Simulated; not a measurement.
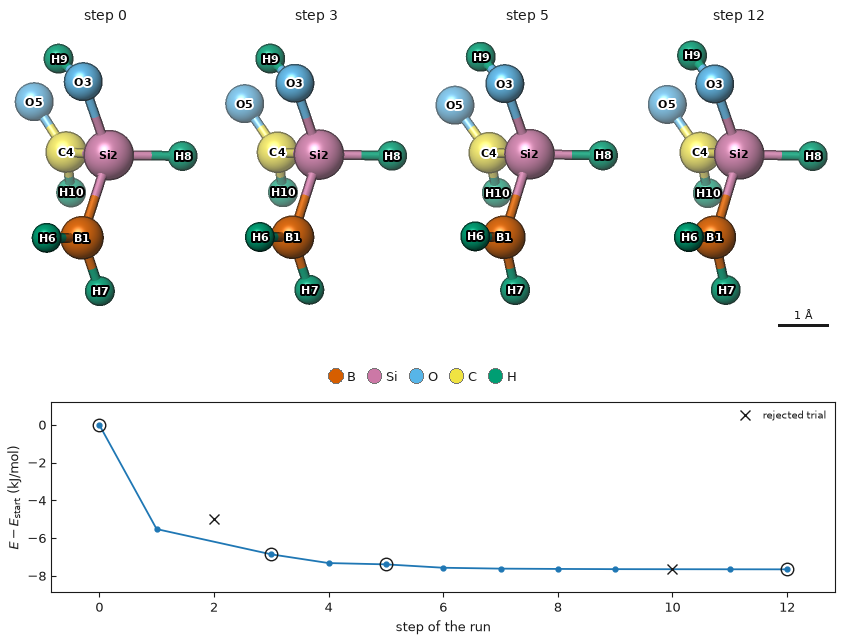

Frames of a relaxation of CH5BO2Si, marked on the history of the run. Style: ball-and-stick. Shown from a free direction.

The start comes from PBE-D4/def2-SVP.

Level of theory: RKS PBE0-D4/def2-TZVP. (force threshold 0.005 eV/Å; at most 150 steps)

What happens along the run?

Answer. Over 10 accepted moves (12 points after the start) the energy falls by 7.65 kJ/mol. The largest force component goes from 1.1 to 0.0041 eV/Å. The line search rejected the trial steps at points 2, 10 of the run, counted from 0. The atom that moves furthest after the best rigid fit is H6 (0.20 Å). Largest moves by element: H 0.20 Å, O 0.11 Å, Si 0.07 Å, C 0.04 Å, B 0.02 Å. Some distances before and after: Si2–O3 1.680 → 1.642 Å, Si2–C4 1.968 → 1.932 Å, B1–H7 1.218 → 1.197 Å, B1–H6 1.215 → 1.194 Å. Bond angles that change, for instance: Si2–O3–H9 107.4° → 112.7°, O3–Si2–C4 99.9° → 103.7°, B1–Si2–H8 110.7° → 107.7°. From step 0 to 3: H9 moves most (0.05 Å), energy −6.86 kJ/mol. From step 3 to 5: H7 moves most (0.12 Å), energy −0.53 kJ/mol. From step 5 to 12: H6 moves most (0.06 Å), energy −0.26 kJ/mol.

The PBE0-D4/def2-TZVP relaxation behind this (10 atoms in its input) took 26 s (wall time) on 4 threads of Intel Xeon Platinum 8488C. Launch command: `dft run in.yaml --threads 4 --pin off --events-out ev --progress --plain --max-ram 10444MiB`. The host was shared, and the program was a development build.
